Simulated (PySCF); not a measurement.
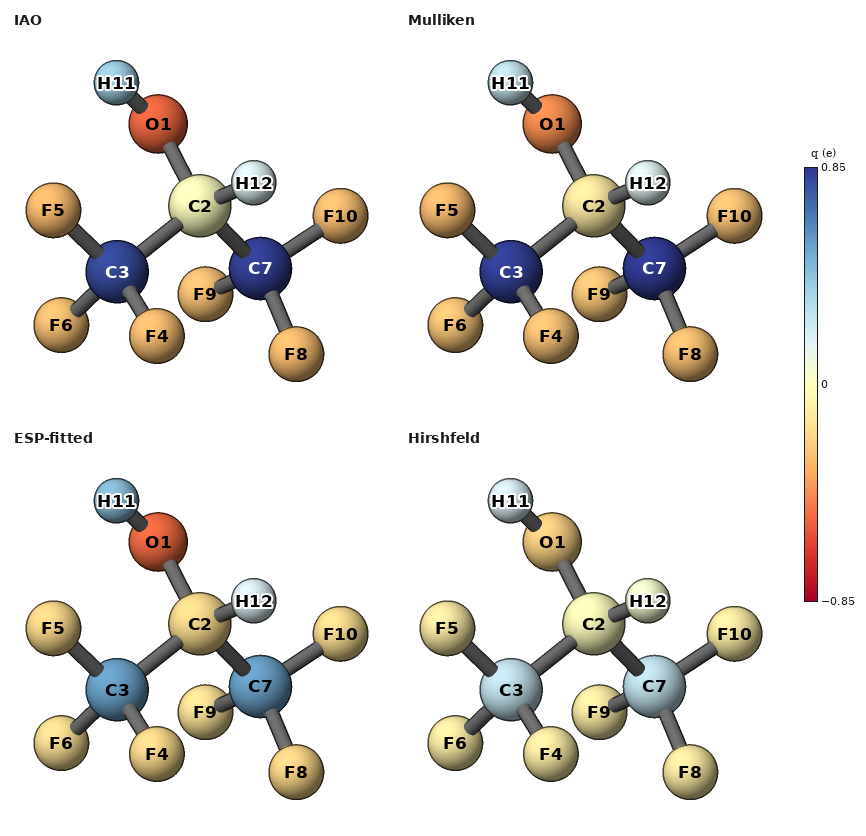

Atomic charges of one calculation by 4 schemes, on one colour scale. Computed geometry: GFN2-xTB optimisation. No frequency run is at hand to confirm it as a minimum. Method: PBE0/pcSseg-1 (PySCF 2.14.0).

> On which atom do the schemes disagree most?

On C3 (from 0.25 to 0.81 e); C7 (from 0.25 to 0.82 e).

List the charges (e), one line for each set of equivalent atoms.

```
atom    IAO  Mulliken  ESP-fitted  Hirshfeld
  O1  −0.52     −0.41       −0.51      −0.21
  C2   0.00     −0.09       −0.17       0.00
  C3   0.79      0.81        0.54       0.25
  F4  −0.27     −0.25       −0.18      −0.09
  F5  −0.28     −0.28       −0.18      −0.09
  F6  −0.26     −0.24       −0.15      −0.08
  C7   0.81      0.82        0.53       0.25
  F8  −0.28     −0.26       −0.19      −0.09
  F9  −0.26     −0.24       −0.14      −0.08
 F10  −0.27     −0.26       −0.15      −0.09
 H11   0.37      0.25        0.43       0.18
 H12   0.16      0.16        0.17       0.05
```

Time and hardware: the PBE0/pcSseg-1 NMR shielding run behind this (12 atoms in its input) needed 54 s of wall time on one thread (processor not recorded).
